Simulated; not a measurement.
# CuF2, rutile type, relaxed, part 2 of 2

Aim: in CuF2, rutile type, a known structure type filled with other elements, at an estimated volume, relax cell and atoms, then read levels, charges and fields where it ends.

DFT, r2SCAN, collinear spin, plane waves, PAW. Relaxing cell and atoms. The steps go on from the part before.

## Step 3: The output, continued

The log, continued:

```text
SCF iter   9: F=-16500.558735 eV  HF=-16500.558735 eV  |F-HF|=1.93e-7  |Δ(HF+E_count)|=   2.51e-6  Δρ=2.01e-5 (↑1.30e-5 ↓2.01e-5)  dr2=2.77e-7  dr2_τ=8.50e-9  dr2_m=1.50e-8  M=2.000 μB ∫|m|=2.111 μB  ethr=9.09e-10  ⟨swp⟩=9.6  Hψ=16659  notcnv=0
SCF 3 converged in 9 iterations: F = -16500.558735 eV  dr2 = 2.77e-7
relax step   3: F+E_penalty+E_count = -16500.55873532 eV  Δ(F+E_penalty+E_count) = -1.976e-2 eV  max|allowed force component| = 1.353e-1 eV/Å  Δτ_max = 0.0121 Å  P = +0.978 GPa  Ω = 66.985 Å³  energy of the carried Pulay correction = +2.311e-3 eV  (9 SCF iters, dr2 threshold 6.00e-7 eV, accepted)
[... 1 line left out ...]
relax step   4: F+E_penalty+E_count = -16500.58176821 eV  Δ(F+E_penalty+E_count) = -2.303e-2 eV  max|allowed force component| = 1.014e-1 eV/Å  Δτ_max = 0.0287 Å  P = +5.092 GPa  Ω = 65.855 Å³  energy of the carried Pulay correction = +3.703e-3 eV  (10 SCF iters, dr2 threshold 6.00e-7 eV, accepted)
relax step   5: F+E_penalty+E_count = -16500.54428500 eV  Δ(F+E_penalty+E_count) = +3.748e-2 eV  max|allowed force component| = 3.811e-1 eV/Å  Δτ_max = 0.0524 Å  P = +11.922 GPa  Ω = 65.151 Å³  energy of the carried Pulay correction = +4.591e-3 eV  (10 SCF iters, dr2 threshold 6.00e-7 eV, rejected (line search))
relax step   6: F+E_penalty+E_count = -16500.66351835 eV  Δ(F+E_penalty+E_count) = -8.175e-2 eV  max|allowed force component| = 3.512e-2 eV/Å  Δτ_max = 0.0238 Å  P = +4.748 GPa  Ω = 67.076 Å³  energy of the carried Pulay correction = +2.201e-3 eV  (16 SCF iters, accepted)
relax step   7: F+E_penalty+E_count = -16500.73735940 eV  Δ(F+E_penalty+E_count) = -7.384e-2 eV  max|allowed force component| = 5.957e-2 eV/Å  Δτ_max = 0.0179 Å  P = +1.396 GPa  Ω = 69.956 Å³  energy of the carried Pulay correction = -1.170e-3 eV  (9 SCF iters, dr2 threshold 6.00e-7 eV, accepted)
relax step   8: F+E_penalty+E_count = -16500.75469703 eV  Δ(F+E_penalty+E_count) = -1.734e-2 eV  max|allowed force component| = 3.391e-2 eV/Å  Δτ_max = 0.0191 Å  P = +0.079 GPa  Ω = 71.991 Å³  energy of the carried Pulay correction = -3.415e-3 eV  (8 SCF iters, dr2 threshold 6.00e-7 eV, accepted)
relax step   9: F+E_penalty+E_count = -16500.75540868 eV  Δ(F+E_penalty+E_count) = -7.117e-4 eV  max|allowed force component| = 1.255e-2 eV/Å  Δτ_max = 0.0095 Å  P = +0.206 GPa  Ω = 72.493 Å³  energy of the carried Pulay correction = -3.954e-3 eV  (8 SCF iters, dr2 threshold 8.84e-8 eV, accepted)
relax step  10: F+E_penalty+E_count = -16500.75538360 eV  Δ(F+E_penalty+E_count) = +2.508e-5 eV  max|allowed force component| = 7.293e-4 eV/Å  Δτ_max = 0.0007 Å  P = -0.003 GPa  Ω = 72.599 Å³  energy of the carried Pulay correction = -4.066e-3 eV  (5 SCF iters, dr2 threshold 1.96e-7 eV, accepted)
[... 18 lines left out ...]
relax step  11: F+E_penalty+E_count = -16500.75787523 eV  Δ(F+E_penalty+E_count) = -2.492e-3 eV  max|allowed force component| = 5.310e-4 eV/Å  Δτ_max = 0.0000 Å  P = -0.018 GPa  Ω = 72.599 Å³  stress off target by 3.32e-2 GPa  SCF on the basis re-selected at this cell (its energy is not comparable with the rows above)  (12 SCF iters)
basis re-selected at this cell: Δ(F+E_penalty+E_count) = -2.492e-3 eV, ΔP = -0.015 GPa vs the last step (what re-selecting the basis moved, of the pressure what is left beyond the Pulay correction that the steps carried, after the strain that the cell walked since its last selection, with what the two solves' SCF thresholds leave and, on support functions, any second-order correction that the steps lacked; it is no measure of the basis error at this ecutwfc). The dense FFT grid was sized anew with the basis: this SCF ran on 40×40×24 points, the steps before it on 36×36×24, so part of this shift can come from that change (see relax.cell in the input reference). This SCF's stress stands 3.32e-2 GPa from its target on what of the cell is left free (relax.cell.stress_tol is 5.00e-2 GPa) and its largest allowed force component is 5.31e-4 eV/Å (relax.f_tol is 1.00e-2 eV/Å): within both
SCF converged after 12 iterations
Stability not checked: this state was not tested for a lower state beside it, because the mixer in use, unlike msr1, does not test its closes by its own steps (another_mixer; see scf.mixing.algorithm and scf.lower_state_search)
Magnetization: 2.0000 μB (34.0000 up, 32.0000 down)
Absolute magnetization: 2.1243 μB (∫|ρ↑−ρ↓|, with the PAW one-centre terms)
Spin contamination: 0.0030 ħ² per cell (⟨S²⟩ above its minimum at these occupations)
Per-site moments (μB) at R_I (Å): [(0.7784170563214635, 0.7946420205840279), (0.7784170563214631, 0.7946420205840279), (0.11143198869116336, 0.7946420205840279), (0.11143198869116332, 0.7946420205840279), (0.11143198869116336, 0.7946420205840279), (0.11143198869116334, 0.7946420205840279)]
Free energy (F): -16500.757875 eV
Harris-Foulkes:  -16500.757875 eV  (|F-HF|=1.46e-11)
Internal energy: -16500.757875 eV  (E = F + TS)
E sigma→0 (E₀):  -16500.757875 eV
Fermi energy:    5.886264 eV
--- Per-component energies (eV) ---
  E_band       = -1323.651712
  E_kinetic    = 1418.250178
  E_local      = -13308.493984  (includes V_loc(G=0)·N_el)
  E_nonlocal   = 1084.198219
  E_hartree    = 5692.470785
  E_xc         = -479.289982
  E_vxc        = -704.465870  (∫ρ·V_xc dr)
  E_paw        = -4163.813294  (= ΣΔE_a)
  E_vpaw       = -1248.296226  (= ΣTr[D̂ρ^β])
  E_aug_tail   = 0.004679  (compensation charges beyond the density's cutoff)
  E_vtau       = 50.209930  (kinetic-family band-sum trace: ∫τ·v_τ [+ j·A + Jᵃ·Aᵃ] dr)
  E_ewald      = -6743.356695
  E_core_change = -0.727782  (= ΣΔE_core)
  E_smearing   = -0.000000  (= −TS)
  E_closure    = 0.000000  (closes the sum)
  Σ components = -16500.757875   (vs F -16500.757875, Δ=0.00e0)
--- Forces (eV/Å), atoms counted from 1 ---
  atom   1  Cu    -0.00000000    -0.00000000     0.00000000
  atom   2  Cu     0.00000000     0.00000000     0.00000000
  atom   3  F      0.00053098     0.00053098     0.00000000
  atom   4  F     -0.00053098    -0.00053098    -0.00000000
  atom   5  F      0.00053098    -0.00053098     0.00000000
  atom   6  F     -0.00053098     0.00053098    -0.00000000
  max |Σ_I F_I| component: 6.51e-19 eV/Å
--- Stress (GPa, compression-positive) ---
       -0.033174      -0.000000       0.000000
       -0.000000      -0.033174       0.000000
        0.000000       0.000000       0.012934
  P = ⅓ Tr σ = -0.0178 GPa (-0.178 kbar)
--- Band table (eV; the first three rows and the last of 60) ---
  k-point 0 ↑: bands = ["-111.5490", "-111.5490", "-67.8805", "-67.8804", "-67.8725", "-67.8725", "-66.2820", "-66.2820", "-19.5697", "-19.0614", "-18.8776", "-18.8776", "-2.1519", "-1.1957", "-1.1827", "-1.1827", "-0.1999", "0.2658", "0.2658", "0.5905", "1.1753", "1.6757", "1.7991", "1.7991", "2.5146", "2.6693", "2.9880", "2.9880", "3.2871", "3.4338", "3.7730", "4.1804", "4.1804", "4.6606", "9.0133", "14.7918", "14.8071", "14.8071", "16.8795", "18.3240", "19.1229"]
[... 3 lines left out ...]
--- Relaxed structure (10 steps of the walk, 9 accepted, 1 SCFs on fresh bases) ---
  F+E_penalty+E_count = -16500.75787523 eV   max|allowed force component| = 5.310e-4 eV/Å   (the final SCF, on the basis selected at the relaxed cell)
  cell:  # Å, volume = 72.5986 Å³
    - [4.998905895901119, -1.3013149878517097e-33, -4.151903218173857e-35]
    - [-9.690643526555286e-34, 4.998905895901119, -2.215004234641208e-34]
    - [-2.7299893737982132e-34, -1.4560367453641488e-34, 2.9052171048224067]
  atoms:
    - { symbol: Cu, position: [-3.8319119251232544e-19, -1.0729353390345128e-19, 2.2975002621362202e-35] }
    - { symbol: Cu, position: [0.5, 0.5, 0.5] }
    - { symbol: F, position: [0.32102150382595357, 0.32102150382595357, -1.5856355285058405e-35] }
    - { symbol: F, position: [0.6789784961740464, 0.6789784961740464, 9.675372426783354e-35] }
    - { symbol: F, position: [0.8210215038259537, 0.17897849617404646, 0.5] }
    - { symbol: F, position: [0.17897849617404646, 0.8210215038259537, 0.5] }
--- Löwdin populations: 6 sites ---
  site symbol       q [e]    m [muB]
     0     Cu     17.5948     0.7294
     1     Cu     17.5948     0.7294
     2      F      7.6327     0.1308
     3      F      7.6327     0.1308
     4      F      7.6327     0.1308
     5      F      7.6327     0.1308
  spilling = 0.004233 (of n_electrons = 66.000000)
--- Bader charges: 6 sites ---
  site symbol  charge [e]  shift [e]    m [muB]
     0     Cu      1.4169     0.0052     0.7800
     1     Cu      1.4169     0.0052     0.7800
     2      F     -0.7085     0.0026     0.1100
     3      F     -0.7085     0.0026     0.1100
     4      F     -0.7085     0.0026     0.1100
     5      F     -0.7085     0.0026     0.1100
  estimated error of the sums over rays = 2.0e-4 e
```

Run time: 3.9 min. Hardware: 2 threads of Arm Neoverse V1, shared host; peak memory 0.66 GiB.

Step by step:

| step | energy from step 1 (eV/cell) | largest force component (eV/Å) | pressure (GPa) | volume (Å³) |
| --- | --- | --- | --- | --- |
| 1 | 0.0000 | 0.1209 | -3.08 | 68.93 |
| 2 | -0.0151 | 0.1159 | -1.65 | 68.13 |
| 3 | -0.0349 | 0.1353 | 0.98 | 66.99 |
| 4 | -0.0579 | 0.1014 | 5.09 | 65.86 |
| 5x | -0.0205 | 0.3811 | 11.92 | 65.15 |
| 6 | -0.1397 | 0.0351 | 4.75 | 67.08 |
| 7 | -0.2135 | 0.0596 | 1.40 | 69.96 |
| 8 | -0.2309 | 0.0339 | 0.08 | 71.99 |
| 9 | -0.2316 | 0.0126 | 0.21 | 72.49 |
| 10 | -0.2316 | 0.0007 | 0.00 | 72.60 |
| 11 | -0.2340 | 0.0005 | -0.02 | 72.60 |

Step 1 is the start. Step 11 repeats the geometry before on a plane-wave basis chosen anew for that cell, so the energy can jump there without any move; the table keeps such jumps. 1 step was tried and not accepted (marked x).

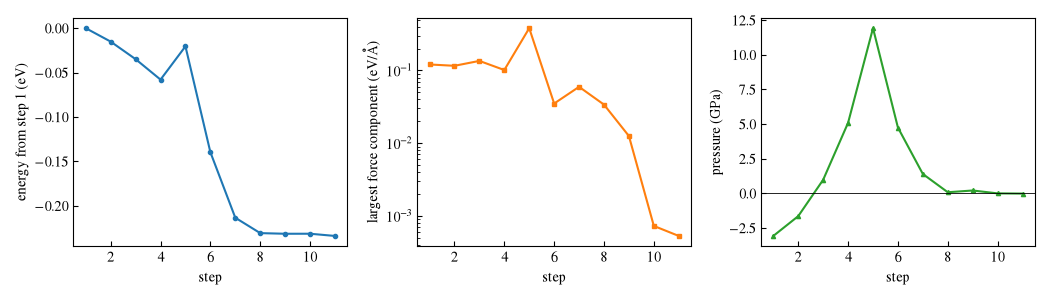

How energy and force, and the pressure, went from step to step.

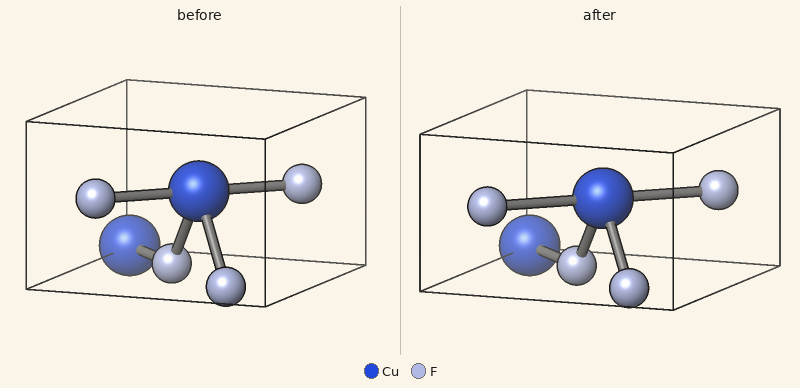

Before and after, at one scale. Each atom of the cell is drawn once.

| input's cell | before | after | change |
| --- | --- | --- | --- |
| a (Å) | 4.716 | 4.999 | +6.0 % |
| b (Å) | 4.716 | 4.999 | +6.0 % |
| c (Å) | 3.100 | 2.905 | -6.3 % |
| volume (Å³/atom) | 11.49 | 12.10 | +5.3 % |

The largest move, 0.12 Å, apart from the change of the cell, is shared by several atoms, F5 among them.

## Step 4: States by energy

Counts of states in windows (eV from the Fermi level; tetrahedra), total and projected:

| from | to | total | up | down | Cu d | F p |
| --- | --- | --- | --- | --- | --- | --- |
| -4.5 | -4.0 | 3.26 | 1.35 | 1.90 | 0.33 | 2.91 |
| -4.0 | -3.5 | 0.20 | 0.00 | 0.20 | 0.01 | 0.18 |
| -3.5 | -3.0 | 1.78 | 1.77 | 0.02 | 1.60 | 0.16 |
| -3.0 | -2.5 | 5.00 | 3.01 | 1.98 | 4.24 | 0.68 |
| -2.5 | -2.0 | 4.75 | 3.00 | 1.74 | 3.76 | 0.91 |
| -2.0 | -1.5 | 3.83 | 1.57 | 2.26 | 2.80 | 0.97 |
| -1.5 | -1.0 | 1.70 | 0.66 | 1.04 | 1.31 | 0.33 |
| -1.0 | -0.5 | 0.94 | 0.00 | 0.94 | 0.75 | 0.15 |
| -0.5 | 0.0 | 0.03 | 0.00 | 0.03 | 0.02 | 0.01 |
| 0.0 | 0.5 | 0.03 | 0.00 | 0.03 | 0.02 | 0.01 |
| 0.5 | 1.0 | 1.97 | 0.00 | 1.97 | 1.46 | 0.46 |
| 1.0 | 1.5 | 0.00 | 0.00 | 0.00 | 0.00 | 0.00 |
| 1.5 | 2.0 | 0.00 | 0.00 | 0.00 | 0.00 | 0.00 |
| 2.0 | 2.5 | 0.00 | 0.00 | 0.00 | 0.00 | 0.00 |
| 2.5 | 3.0 | 0.00 | 0.00 | 0.00 | 0.00 | 0.00 |

On the mesh the valence top lies at -0.41 eV and the conduction bottom at 0.46 eV on this scale.

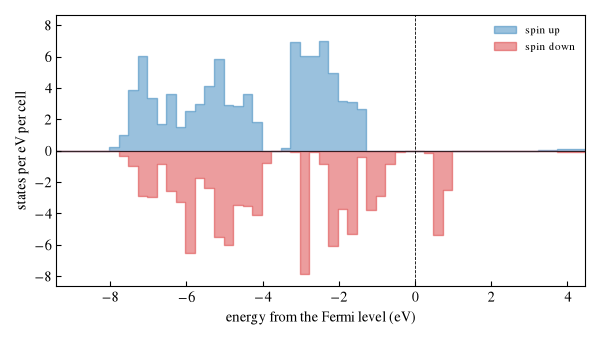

Density of states by spin, in bins of 0.25 eV.

## Step 5: Charges and moments

By element, from the tables in the log (a charge is positive for electrons lost): Löwdin charges also hold the electrons that the projection spills.

| element | atoms | Bader charge (e) | Bader volume (Å³) | Löwdin charge (e) | Bader moment, size (μB) |
| --- | --- | --- | --- | --- | --- |
| Cu | 2 | +1.42 | 9.1 | +1.41 | 0.78 |
| F | 4 | -0.71 | 13.6 | -0.63 | 0.11 |

Löwdin charges rest on a small set of atomic orbitals that misses 0.4 % of the electrons, so they need not add up to the cell's charge and can differ from Bader's even in sign.

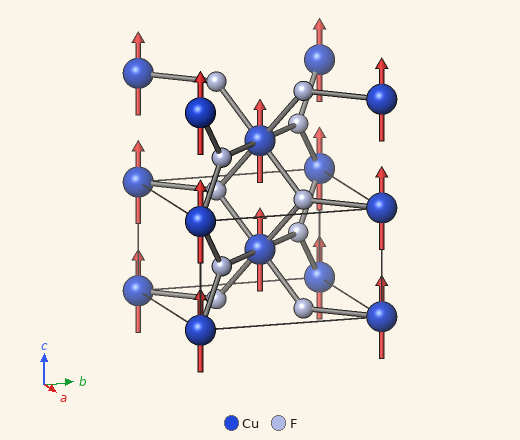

Site moments over 0.3 μB, as arrows (short ones can be hidden in their spheres; values hang on how the density is shared out, so they can differ from the log's spheres): up red, down blue; without spin-orbit coupling their axis is free, so they are drawn up the page.

## Step 6: Real-space fields

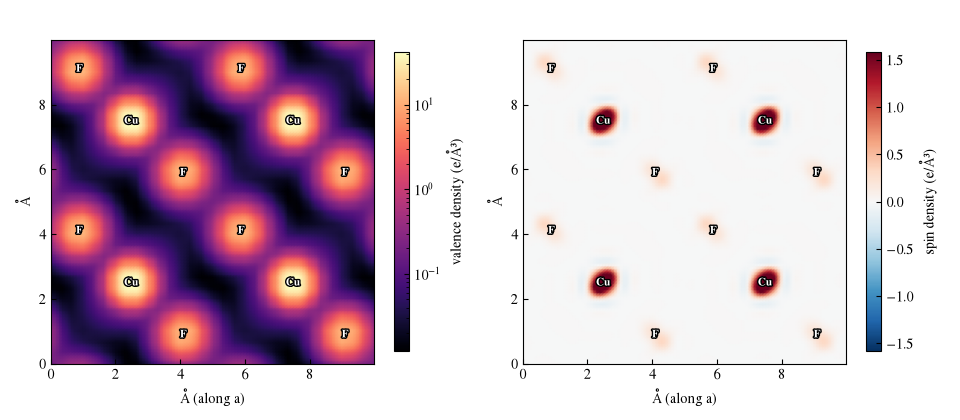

Valence density (left, log scale) and spin density (right) in the plane spanned by a and b at height 0.500 along c (axes of the input's cell); atoms within 0.2 Å are lettered, 2×2 cells. Near the nuclei they are pseudo-fields.

## Step 7: What came out

This closing draws on all 2 parts.

| quantity | value |
| --- | --- |
| moves | 8 |
| energy gained | 38.6 meV/atom |
| largest move | 0.12 Å (F) |
| space group (0.01 Å), before / after | P4_2/mnm / P4_2/mnm |
| cell | a = 4.999 Å, b = 4.999 Å, c = 2.905 Å, α = 90.00°, β = 90.00°, γ = 90.00° |
| volume | 12.10 Å³/atom (+5.3 %) |
| pressure at the end | -0.02 GPa |
| formation energy (elements from separate runs) | -1.81 eV/atom |
| gap (mesh) | 0.88 eV, indirect |
| least direct gap | 1.24 eV |
| gap on the mesh, spin up / down | 4.35 / 0.88 eV |
| Bader charges | Cu +1.42, F -0.71 e |
| net moment | 2.00 μB per cell |
| largest moment | 0.78 μB on Cu (Bader basin) |

**Reading.** The volume grew by 5.3 %, and the largest move of an atom is 0.12 Å apart from the change of the cell; the energy fell by 38.6 meV per atom. The shape changed more than that tells: the edges moved by +6, +6, -6 %. The run held to 16 symmetry operations, so a lower structure without them is not ruled out. It is gapped: 0.88 eV, with the least direct gap at 1.24 eV; within 0.7 eV of the edges the states project mainly on Cu d (80 %) and F p (16 %) below and Cu d (74 %) and F p (23 %) above. Gaps from semilocal functionals tend to lie below the measured ones. The moments, up to 0.78 μB on Cu, are parallel: the net moment is 2.00 μB per cell against 2.12 μB of absolute spin density. Cu loses most charge (+1.42 e on average) and F gains most (-0.71 e).

Keep in mind: one start, so the state may not be the lowest.
